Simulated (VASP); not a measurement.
**Schottky barriers on MgO (001), metal over oxygen**

Where does the Fermi level of Au, Pd, Pt, W, V and Cr fall in the gap of MgO?

Main program and level: VASP 6.6.1; PBEsol; plane waves and PAW (Mg, O), in the first sound run; inputs show where later runs differ.

## (1) Starting point

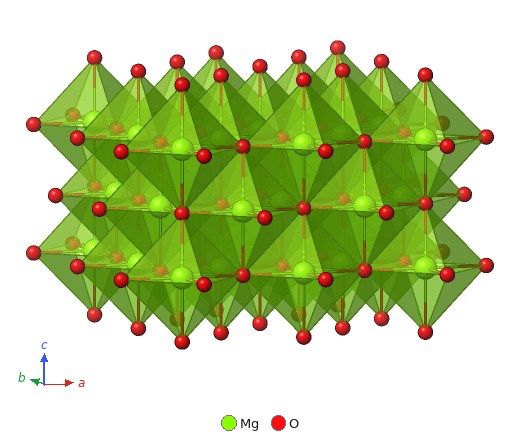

The cell as given, slightly off an axis (magnesium green, oxygen red). 2×2×1 cells are drawn. This picture shows the conventional cell, with its axes. Some periodic images of atoms are drawn too.

Structure file:

```cif
data_structure
_symmetry_space_group_name_H-M 'Fm-3m'
_symmetry_Int_Tables_number 225
_cell_length_a 4.2095
_cell_length_b 4.2095
_cell_length_c 4.2095
_cell_angle_alpha 90.000
_cell_angle_beta 90.000
_cell_angle_gamma 90.000
_cell_volume 74.59
loop_
_atom_site_label
_atom_site_type_symbol
_atom_site_symmetry_multiplicity
_atom_site_Wyckoff_symbol
_atom_site_fract_x
_atom_site_fract_y
_atom_site_fract_z
_atom_site_occupancy
Mg1 Mg 4 a 0.00000 0.00000 0.00000 1
O1 O 4 b 0.00000 0.50000 0.00000 1
```

## (2) Bulk band edges, PBEsol

A bulk run places the substrate's levels against the mean potential at its cores.

Level: PBEsol; plane waves and PAW (Mg, O).

Input file INCAR:

```
SYSTEM = MgO
PREC = Accurate
ENCUT = 520
EDIFF = 1E-06
NELM = 100
ISMEAR = 0
SIGMA = 0.02
LREAL = .FALSE.
ALGO = Normal
GGA = PS
NBANDS = 13
LASPH = .TRUE.
LWAVE = .FALSE.
LCHARG = .FALSE.
KPAR = 16
```

Input file POSCAR:

```
MgO
1.0
    2.9766057649      0.0000000000      0.0000000000
    0.0000000000      2.9766057649      0.0000000000
    0.0000000000      0.0000000000      4.2095120422
Mg O
2 2
Direct
    0.0000000000      0.0000000000      0.0000000000
    0.5000000000      0.5000000000      0.5000000000
    0.5000000000      0.5000000000      0.0000000000
    0.0000000000      0.0000000000      0.5000000000
```

Input file KPOINTS:

```
Automatic mesh
0
Gamma
9 9 6
0 0 0
```

The projector-augmented-wave data sets are Mg and O (PBE family, release 64).

Run with:

```sh
> mpirun -np 16 vasp_std
```

Log:

```text
[banner, memory and clock lines left out]
running   16 mpi-ranks, on    1 nodes
[...]
|                                                                             |
|           W    W    AA    RRRRR   N    N  II  N    N   GGGG   !!!           |
|           W    W   A  A   R    R  NN   N  II  NN   N  G    G  !!!           |
|           W    W  A    A  R    R  N N  N  II  N N  N  G       !!!           |
|           W WW W  AAAAAA  RRRRR   N  N N  II  N  N N  G  GGG   !            |
|           WW  WW  A    A  R   R   N   NN  II  N   NN  G    G                |
|           W    W  A    A  R    R  N    N  II  N    N   GGGG   !!!           |
|                                                                             |
|     For optimal performance we recommend to set                             |
|       NCORE = 2 up to number-of-cores-per-socket                            |
|     NCORE specifies how many cores store one orbital (NPAR=cpu/NCORE).      |
|     This setting can greatly improve the performance of VASP for DFT.       |
[...]
|                                                                             |
|     You enforced a specific xc type in the INCAR file but a different       |
|     [... a line on the potential file left out ...]
|     I HOPE YOU KNOW WHAT YOU ARE DOING!                                     |
|                                                                             |

 LDA part: xc-table for (Slater+PW92), standard interpolation
 POSCAR, INCAR and KPOINTS ok, starting setup
[...]
entering main loop
       N       E                     dE             d eps       ncg     rms          rms(c)
DAV:   1     0.559825979339E+02    0.55983E+02   -0.82723E+03  1696   0.111E+03
DAV:   2    -0.244203888540E+02   -0.80403E+02   -0.73578E+02  2064   0.224E+02
DAV:   3    -0.277827506665E+02   -0.33624E+01   -0.33473E+01  1935   0.460E+01
DAV:   4    -0.277970237160E+02   -0.14273E-01   -0.14271E-01  1710   0.356E+00
[...]
DAV:   9    -0.250248655289E+02    0.13678E-02   -0.28242E-03  1875   0.543E-01    0.104E-01
DAV:  10    -0.250249265486E+02   -0.61020E-04   -0.33519E-04  1680   0.158E-01    0.117E-02
DAV:  11    -0.250249270255E+02   -0.47689E-06   -0.17070E-06  1566   0.137E-02
   1 F= -.25024927E+02 E0= -.25024927E+02  d E =-.567078E-12
```

Wall time 6 s (16 MPI ranks of AMD EPYC 7R43, shared host); peak memory 2.1 GiB; 76 s of CPU time.

The logs omit lines about the potential files and the build; timing stands in the text.

From OUTCAR (step 2):

```text
  Total       -0.0109220     -0.0109220     -0.0115853      0.0000000      0.0000000     -0.0000000
  in kB       -0.4691786     -0.4691786     -0.4976715      0.0000000      0.0000000     -0.0000000
  external PRESSURE =      -0.4786762 kB  Pullay stress =       0.0000000 kB

 POSITION                                       TOTAL-FORCE (eV/Angst)
 -----------------------------------------------------------------------------------
      0.00000      0.00000      0.00000         0.000000      0.000000      0.000000
      1.48830      1.48830      2.10476        -0.000000     -0.000000      0.000000
      1.48830      1.48830      0.00000        -0.000000     -0.000000     -0.000000
      0.00000      0.00000      2.10476         0.000000      0.000000      0.000000
 -----------------------------------------------------------------------------------
    total drift:                                0.000000     -0.000000     -0.000000

  FREE ENERGIE OF THE ION-ELECTRON SYSTEM (eV)
  ---------------------------------------------------
  free  energy   TOTEN  =       -25.0249270255 eV

  energy  without entropy=      -25.0249270255  energy(sigma->0) =      -25.02492703

[... 3 further parts left out ...]
[key lines of the parts left out:]
E-fermi :   3.1676
```

This run gave:

```
energy(sigma→0) of the program : -25.0249 eV
stress, compression positive   : xx, yy, zz -0.05, -0.05, -0.05 GPa
```

The run ends at a pressure of -0.05 GPa.

## (3) Bulk band edges, HSE06

At this level only the shift of the substrate's edges against the mean potential of the cell is used.

This step took 2 runs, the first refused by the program; the last is shown.

Level: HSE06; plane waves and PAW (Mg, O).

Input file INCAR:

```
SYSTEM = MgO
PREC = Accurate
ENCUT = 520
EDIFF = 1E-06
NELM = 100
ISMEAR = 0
SIGMA = 0.02
LREAL = .FALSE.
ALGO = Normal
LHFCALC = .TRUE.
AEXX = 0.25
GGA = PE
HFSCREEN = 0.2
LASPH = .TRUE.
NBANDS = 13
PRECFOCK = Fast
LWAVE = .FALSE.
LCHARG = .FALSE.
KPAR = 8
SYMPREC = 1E-04
```

POSCAR is that of step 2.

Input file KPOINTS:

```
Automatic mesh
0
Gamma
5 5 3
0 0 0
```

Run with:

```sh
> mpirun -np 16 vasp_std
```

Log:

```text
[banner, memory and clock lines left out]
running   16 mpi-ranks, on    1 nodes
[...]
[... a notice as in an earlier step ...]

 LDA part: xc-table for (Slater+PW92), standard interpolation
|                                                                             |
|           W    W    AA    RRRRR   N    N  II  N    N   GGGG   !!!           |
|           W    W   A  A   R    R  NN   N  II  NN   N  G    G  !!!           |
|           W    W  A    A  R    R  N N  N  II  N N  N  G       !!!           |
|           W WW W  AAAAAA  RRRRR   N  N N  II  N  N N  G  GGG   !            |
|           WW  WW  A    A  R   R   N   NN  II  N   NN  G    G                |
|           W    W  A    A  R    R  N    N  II  N    N   GGGG   !!!           |
|                                                                             |
|     The number of bands has been changed from the values supplied in        |
|     The orbitals not found in the WAVECAR file will be initialized with     |
|     random numbers, which is usually adequate. For correlated               |
|     calculations, however, you should redo the groundstate calculation.     |
|     I found NBANDS = 13. Now, NBANDS = 14.                                  |
|                                                                             |

 found WAVECAR, reading the header
  number of bands has changed, file:    13 present:    14
  trying to continue reading WAVECAR, but it might fail
 POSCAR, INCAR and KPOINTS ok, starting setup
[...]
reading WAVECAR
 random initialization beyond band           13
 the WAVECAR file was read successfully
 initial charge from wavefunction
 entering main loop
       N       E                     dE             d eps       ncg     rms          rms(c)
DAV:   1    -0.284750569158E+02   -0.28475E+02   -0.33328E-01   372   0.622E+00    0.811E-01
DAV:   2    -0.284641417817E+02    0.10915E-01   -0.56116E-02   366   0.209E+00    0.380E-01
DAV:   3    -0.284618269082E+02    0.23149E-02   -0.13913E-02   396   0.963E-01    0.252E-01
DAV:   4    -0.284619069691E+02   -0.80061E-04   -0.49095E-04   426   0.170E-01    0.167E-01
DAV:   5    -0.284616710188E+02    0.23595E-03   -0.21648E-04   432   0.156E-01    0.818E-02
DAV:   6    -0.284616305866E+02    0.40432E-04   -0.50691E-05   432   0.767E-02    0.431E-02
DAV:   7    -0.284616137821E+02    0.16805E-04   -0.51309E-06   426   0.263E-02    0.258E-02
DAV:   8    -0.284616083850E+02    0.53971E-05   -0.31717E-06   414   0.179E-02    0.160E-02
DAV:   9    -0.284616074844E+02    0.90063E-06   -0.79876E-07   288   0.101E-02
   1 F= -.28461607E+02 E0= -.28461607E+02  d E =-.907931E-24
```

Run time: 37 s. Hardware: 16 MPI ranks; peak memory 3.1 GiB; 8.6 min of CPU time.

OUTCAR, selected parts (step 3):

```text
  LATTYP: Found a simple tetragonal cell.
 ALAT       =     2.9766057649
 C/A-ratio  =     1.4141987131

 Subroutine GETGRP returns: Found 16 space group operations
 (whereof 16 operations were pure point group operations)

The static configuration has the point symmetry D_4h.

 Found     12 irreducible k-points:

   k-points           NKPTS =     12   k-points in BZ     NKDIM =     75   number of bands    NBANDS=     14

   dimension x,y,z NGX =    24 NGY =   24 NGZ =   32
   dimension x,y,z NGXF=    48 NGYF=   48 NGZF=   64

   ENCUT  =  520.0 eV  38.22 Ry    6.18 a.u.   5.53  5.53  7.83*2*pi/ulx,y,z

   NELECT =      16.0000    total number of electrons

  exchange ACFDT corr.  =         0.00000000  see jH, gK, PRB 81, 115126

 E-fermi :   2.0776

 k-point     1 :       0.0000    0.0000    0.0000
  band No.  band energies     occupation
    ...
      4       0.4667      2.00000
      5       0.4667      2.00000
      6       1.9392      2.00000
      7       1.9397      2.00000
      8       1.9397      2.00000
      9       8.4218      0.00000
     10      12.8172      0.00000
     11      13.8316      0.00000
     12      17.3431      0.00000
     13      19.7269      0.00000
    ...

 k-point     2 :       0.2000    0.0000    0.0000
  band No.  band energies     occupation
    ...
      4      -0.5708      2.00000
      5       0.5240      2.00000
      6       0.6122      2.00000
      7       1.5791      2.00000
      8       1.8099      2.00000
      9       9.8931      0.00000
     10      13.6439      0.00000
     11      15.1932      0.00000
     12      16.8839      0.00000
     13      17.3545      0.00000
    ...

 POSITION                                       TOTAL-FORCE (eV/Angst)
 -----------------------------------------------------------------------------------
      0.00000      0.00000      0.00000        -0.000000      0.000000      0.000000
      1.48830      1.48830      2.10476         0.000000     -0.000000      0.000000
      1.48830      1.48830      0.00000        -0.000000      0.000000      0.000000
      0.00000      0.00000      2.10476        -0.000000      0.000000      0.000000
 -----------------------------------------------------------------------------------
    total drift:                               -0.001142      0.001151     -0.000086

  FREE ENERGIE OF THE ION-ELECTRON SYSTEM (eV)
  ---------------------------------------------------
  free  energy   TOTEN  =       -28.4616074844 eV

  energy  without entropy=      -28.4616074844  energy(sigma->0) =      -28.46160748

[... 1 part as in an earlier step ...]

[... 7 further parts left out ...]
```

This run gave:

```
energy(sigma→0) of the program : -28.4616 eV
```

## (4) Relax the partner on the substrate's cell, PBEsol

One member in full, Au: held to the substrate's in-plane cell, its height is moved until the normal stress is near zero, five times at most.

This step took 4 runs, each at a new trial strain with the atoms of the one before; the last is shown.

Level: PBEsol; plane waves and PAW (Au).

System, named by how it was started: Au. The structure is tetragonal, space group I4/mmm (No. 139). The conventional cell has a = 2.977 Å, b = 2.977 Å, c = 3.849 Å, α = 90.00°, β = 90.00°, γ = 90.00°. Nearest to Au lie 12 Au at 2.85 to 2.98 Å.

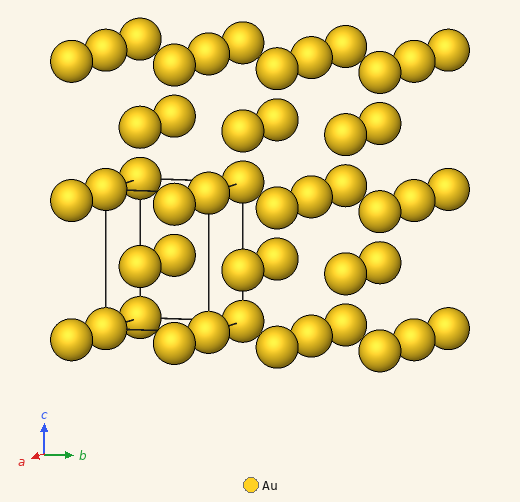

The cell at the end of this step (gold yellow). 2×3×2 cells are drawn. Some periodic images of atoms are drawn too.

Input file INCAR:

```
SYSTEM = Au
PREC = Accurate
ENCUT = 520
EDIFF = 1E-07
NELM = 120
ISMEAR = 1
SIGMA = 0.1
LREAL = .FALSE.
ALGO = Normal
GGA = PS
NBANDS = 17
LASPH = .TRUE.
LORBIT = 11
LWAVE = .FALSE.
LCHARG = .FALSE.
KPAR = 4
IBRION = 1
NSW = 25
ISIF = 2
EDIFFG = -0.004
POTIM = 0.3
```

Input file POSCAR:

```
Au
1.0
    2.9766057650      0.0000000000      0.0000000000
    0.0000000000      2.9766057650      0.0000000000
    0.0000000000      0.0000000000      3.8485134010
Au
2
Direct
    0.0000000000      0.0000000000      0.0000000000
    0.5000000000      0.5000000000      0.5000000000
```

Input file KPOINTS:

```
Automatic mesh
0
Gamma
11 11 8
0 0 0
```

Potentials, in the order of the species: Au (PBE family, release 64).

Run with:

```sh
> mpirun -np 4 vasp_std
```

Log:

```text
[banner, memory and clock lines left out]
running    4 mpi-ranks, on    1 nodes
[...]
[... a notice as in an earlier step ...]

 LDA part: xc-table for (Slater+PW92), standard interpolation
 POSCAR, INCAR and KPOINTS ok, starting setup
[...]
entering main loop
       N       E                     dE             d eps       ncg     rms          rms(c)
DAV:   1     0.123226685392E+03    0.12323E+03   -0.11581E+04  3634   0.124E+03
DAV:   2    -0.658648708775E+01   -0.12981E+03   -0.12400E+03  3748   0.270E+02
DAV:   3    -0.851132259963E+01   -0.19248E+01   -0.19163E+01  4518   0.338E+01
DAV:   4    -0.851931374923E+01   -0.79911E-02   -0.79901E-02  4172   0.224E+00
[...]
DAV:   9    -0.782840395041E+01    0.36965E-04   -0.41885E-05  4381   0.580E-02    0.238E-02
DAV:  10    -0.782841238270E+01   -0.84323E-05   -0.19816E-06  4198   0.145E-02    0.432E-03
DAV:  11    -0.782841236233E+01    0.20364E-07   -0.12822E-07  3210   0.298E-03
   1 F= -.78284124E+01 E0= -.78284413E+01  d E =-.782841E+01
 BRION: g(F)=  0.111E-60 g(S)=  0.000E+00
 reached required accuracy - stopping structural energy minimisation
```

It took 22 s on 4 MPI ranks; peak memory 0.6 GiB.

OUTCAR, selected parts (step 4):

```text
  Total       -0.2372199     -0.2372199      0.0001644      0.0000000      0.0000000     -0.0000000
  in kB      -11.1461784    -11.1461784      0.0077266      0.0000000      0.0000000     -0.0000000
  external PRESSURE =      -7.4282101 kB  Pullay stress =       0.0000000 kB

 POSITION                                       TOTAL-FORCE (eV/Angst)
 -----------------------------------------------------------------------------------
      0.00000      0.00000      0.00000        -0.000000      0.000000     -0.000000
      1.48830      1.48830      1.92426         0.000000     -0.000000      0.000000
 -----------------------------------------------------------------------------------
    total drift:                                0.000000      0.000000     -0.000000

  FREE ENERGIE OF THE ION-ELECTRON SYSTEM (eV)
  ---------------------------------------------------
  free  energy   TOTEN  =        -7.8284123623 eV

  energy  without entropy=       -7.8284992160  energy(sigma->0) =       -7.82844131

 reached required accuracy - stopping structural energy minimisation

[... 3 further parts left out ...]
[key lines of the parts left out:]
E-fermi :   9.3006
```

This run gave:

```
energy(sigma→0) of the program : -7.8284 eV
stress, compression positive   : xx, yy, zz -1.11, -1.11, 0.00 GPa
ionic steps                    : 1
```

## (5) Bulk band edges, PBEsol

A bulk run places the partner's levels against the mean potential at its cores. For a metal the barrier needs only the Fermi level of the interface cell; this run checks the strained metal.

Level: PBEsol; plane waves and PAW (Au).

Input file INCAR:

```
SYSTEM = Au
PREC = Accurate
ENCUT = 520
EDIFF = 1E-06
NELM = 100
ISMEAR = 1
SIGMA = 0.1
LREAL = .FALSE.
ALGO = Normal
GGA = PS
NBANDS = 15
LASPH = .TRUE.
LWAVE = .FALSE.
LCHARG = .FALSE.
KPAR = 4
```

POSCAR is that of step 4.

KPOINTS is that of step 4.

Run with:

```sh
> mpirun -np 4 vasp_std
```

Log:

```text
[... set-up lines as in an earlier step ...]
 entering main loop
       N       E                     dE             d eps       ncg     rms          rms(c)
DAV:   1     0.120215470835E+03    0.12022E+03   -0.11805E+04  3342   0.141E+03
DAV:   2    -0.692599735222E+01   -0.12714E+03   -0.12208E+03  3486   0.286E+02
DAV:   3    -0.851294251879E+01   -0.15869E+01   -0.15810E+01  3885   0.343E+01
DAV:   4    -0.851932861952E+01   -0.63861E-02   -0.63858E-02  3626   0.219E+00
[...]
DAV:   9    -0.782840346530E+01    0.37567E-04   -0.38666E-05  3885   0.622E-02    0.294E-02
DAV:  10    -0.782841236133E+01   -0.88960E-05   -0.19069E-06  3132   0.159E-02    0.488E-03
DAV:  11    -0.782841237654E+01   -0.15214E-07   -0.16984E-07  1946   0.387E-03
   1 F= -.78284124E+01 E0= -.78284413E+01  d E =0.868541E-04
```

Run time: 21 s. Hardware: 4 MPI ranks; peak memory 0.57 GiB; 71 s of CPU time.

OUTCAR, selected parts (step 5):

```text
  Total       -0.2373999     -0.2373999     -0.0000304      0.0000000      0.0000000      0.0000000
  in kB      -11.1546363    -11.1546363     -0.0014278      0.0000000      0.0000000      0.0000000
  external PRESSURE =      -7.4369001 kB  Pullay stress =       0.0000000 kB

 POSITION                                       TOTAL-FORCE (eV/Angst)
 -----------------------------------------------------------------------------------
      0.00000      0.00000      0.00000        -0.000000     -0.000000      0.000000
      1.48830      1.48830      1.92426         0.000000      0.000000     -0.000000
 -----------------------------------------------------------------------------------
    total drift:                                0.000000      0.000000     -0.000000

  FREE ENERGIE OF THE ION-ELECTRON SYSTEM (eV)
  ---------------------------------------------------
  free  energy   TOTEN  =        -7.8284123765 eV

  energy  without entropy=       -7.8284992307  energy(sigma->0) =       -7.82844133

[... 1 part as in an earlier step ...]

[... 2 further parts left out ...]
[key lines of the parts left out:]
E-fermi :   9.3006
```

This run gave:

- energy(sigma→0) of the program: -7.8284 eV
- stress, compression positive: xx, yy, zz -1.12, -1.12, 0.00 GPa

The run ends at a pressure of -0.74 GPa.

(Part 1 of 2 ends here.)

[Lines on the potential files, build, host, timing and source positions are cut from VASP's logs without a mark.]

[Logs are printed without paths, hosts, clocks, repeated set-up lines and the standing remarks that a program may print on its own settings, such as how far it seeks lower states.]

[Hosts, paths, dates, database ids (printed as entryN), source tags and the programs' standing remarks are cut or masked in the printed files.]

[In band tables of VASP the shares of atoms and orbitals are scaled to a sum of 1 inside the atoms' spheres.]
